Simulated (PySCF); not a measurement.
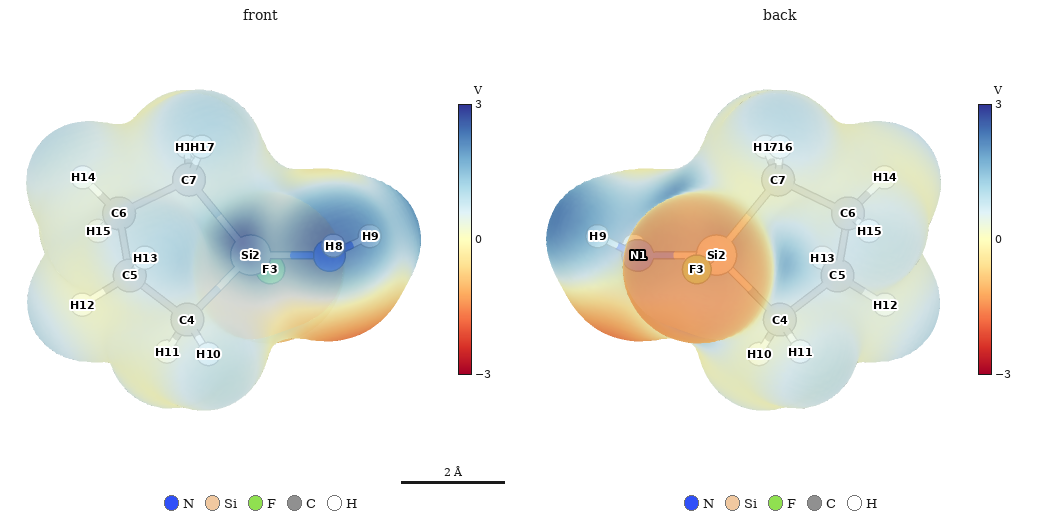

*C4H10FNSi. The electrostatic potential painted on the density surface at 0.004 e/bohr³, seen from the front and from behind; the colour scale runs from red (negative) to blue (positive).*

Geometry: GFN2-xTB.

The calculation used wB97X-D/def2-SVPD, SCF density, gas phase (PySCF 2.14.0).

```xyz
17

N     2.2692   -0.8515    0.9231
Si    1.0630   -0.4648   -0.2364
F     1.7435   -0.9558   -1.6259
C    -0.6263   -1.2642    0.0889
C    -1.5613   -0.0789    0.3522
C    -1.1547    1.0706   -0.5715
C     0.3565    1.2932   -0.4315
H     2.1371   -0.6185    1.8918
H     3.2349   -0.7532    0.6584
H    -0.6458   -1.9668    0.9184
H    -0.9643   -1.8056   -0.7942
H    -2.6075   -0.3501    0.1974
H    -1.4494    0.2442    1.3900
H    -1.7170    1.9771   -0.3387
H    -1.3814    0.7900   -1.6022
H     0.7437    1.8477   -1.2840
H     0.5529    1.8986    0.4544
```

### Where is the surface potential most negative and most positive?

The most negative region (about −1.5 V, or −35 kcal/mol for a unit charge) lies over N1, the most positive (about +2.4 V, or +55 kcal/mol for a unit charge) over Si2 and H8. N1 is a likely acceptor of a hydrogen bond.

### What dipole moment does the calculation give?

Its dipole moment is 2.33 D.

The TDDFT wB97X-D/def2-SVPD run behind this (17 atoms in its input) took 1.8 min of wall time on one thread of Arm Neoverse N1, with a peak memory of 0.95 GiB. The host was shared, so the time is rough.
